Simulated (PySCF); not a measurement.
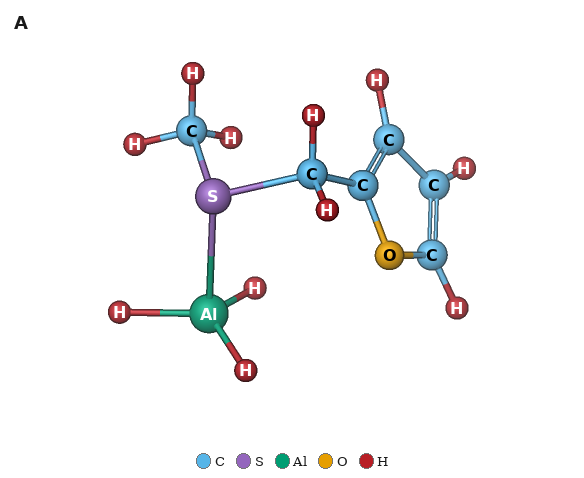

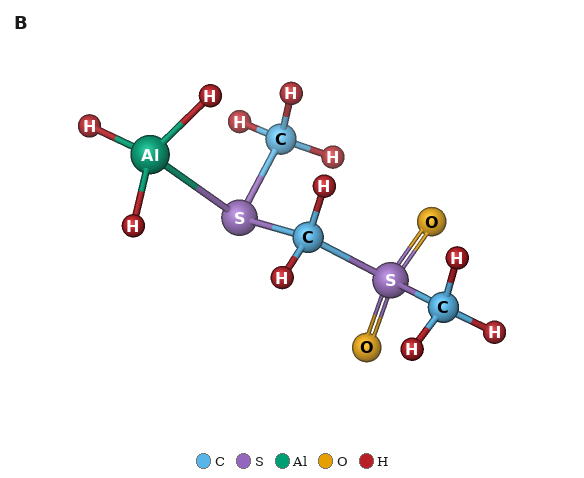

Two related species, optimised with PBE0-D3(BJ)/def2-SVP; properties computed with PySCF 2.14.0. Both: charge 0, singlet.

What are A and B?

Answer. A is C6H11AlOS, B is C3H11AlO2S2.

Compare them. With HF/pcSseg-1: dipole moment (D), HOMO energy (Hartree–Fock orbital) (eV), shielding of Al (ppm). With PBE0/pcSseg-1: HOMO–LUMO gap (eV), HOMO energy (Kohn–Sham orbital) (eV), Hirshfeld charge of Al (e), IAO charge of Al (e). With CAM-B3LYP/def2-SVPD: lowest vertical singlet excitation (eV), mean static polarisability (bohr³). With PBE0-D3(BJ)/def2-SVP: mean Al–H length (Å), mean Al–S length (Å).

```csv
quantity,A,B
dipole moment (D),5.51,4.00
HOMO energy (Hartree–Fock orbital) (eV),−8.88,−11.07
shielding of Al (ppm),464.4,457.3
HOMO–LUMO gap (eV),6.26,7.46
HOMO energy (Kohn–Sham orbital) (eV),−6.91,−7.92
Hirshfeld charge of Al (e),0.24,0.27
IAO charge of Al (e),0.31,0.34
lowest vertical singlet excitation (eV),5.69,6.43
mean static polarisability (bohr³),125.0,118.6
mean Al–H length (Å),1.604,1.604
mean Al–S length (Å),2.476,2.492
```

Each is one conformer, and no frequency run is at hand to confirm it as a minimum.

Wall times with 19 to 20 atoms in the input: HF/pcSseg-1 NMR shielding (2 runs), 22 to 25 s each; PBE0/pcSseg-1 NMR shielding (2 runs), 41 to 46 s each; PBE0-D3(BJ)/def2-SVP geometry optimisation (2 runs), 3.6 to 8.4 min each; TDDFT CAM-B3LYP/def2-SVPD (2 runs), 10 min each. They ran on one thread of Arm Neoverse V1. Each time covers all that its run computed. The hosts were shared, so the times are rough.
